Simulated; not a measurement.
Cell and atoms:

```
Ca Cd As
1.0
     4.30573   -0.00493   -0.00287
     0.00474    0.05634   -7.13335
     2.14343    8.23170   -0.06655
Ca Cd As
4 2 3
Direct
  0.86142 0.87080 0.46502
  0.38238 0.33707 0.25758
  0.69440 0.17473 0.76092
  0.61711 0.74545 0.88032
  0.00000 0.00000 0.00000
  0.17440 0.47617 0.64831
  0.16819 0.93153 0.68338
  0.83385 0.43139 0.46899
  0.40943 0.91385 0.21131
```

### What crystal do these data define?

The compound is Ca4Cd2As3. Its symmetry is the lowest possible, P1. Counting shared atoms by their share gives 4 Ca, 2 Cd, 3 As, or 9 atoms. With all bonds counted the structure is a three-dimensional framework. Leaving out the bonds to Ca, what remains is Cd2As3 chains along [100].

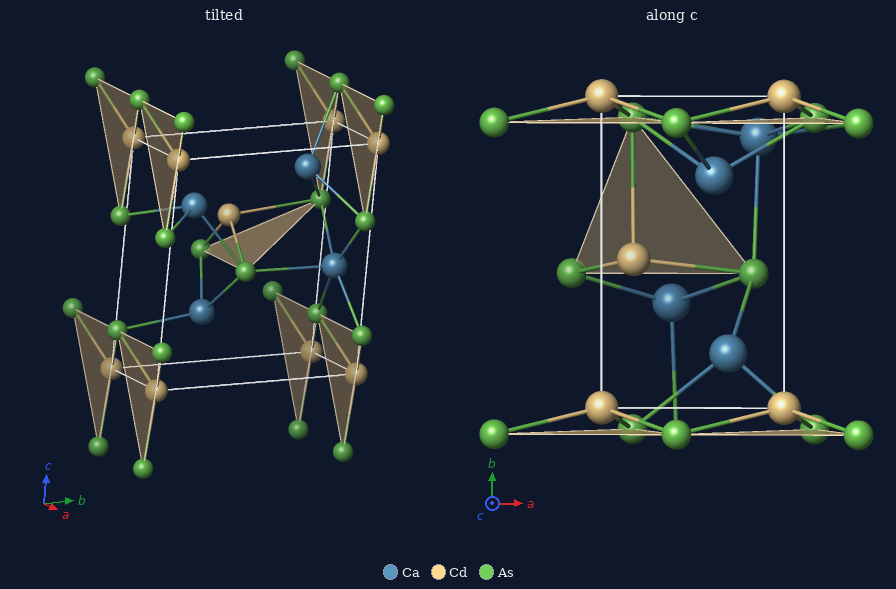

Crystal structure, polyhedral style, seen slightly off an axis and along the c axis. Lines trace the edges of the cell (the run's own, in a reduced setting). Some neighbours outside the box are added.

Note that this is a known structure type with a point defect put in, with the atoms shaken, and that it hasn't been relaxed. It was the input of a calculation with the program.

At this level of theory the cell isn't at rest (forces up to 2.7 eV/Å), so its distances can differ from those at equilibrium, the more so the softer the solid.

Run time: the run behind this (9 atoms in its input) took 2.9 min on 2 threads (processor not recorded). The program was a development build.
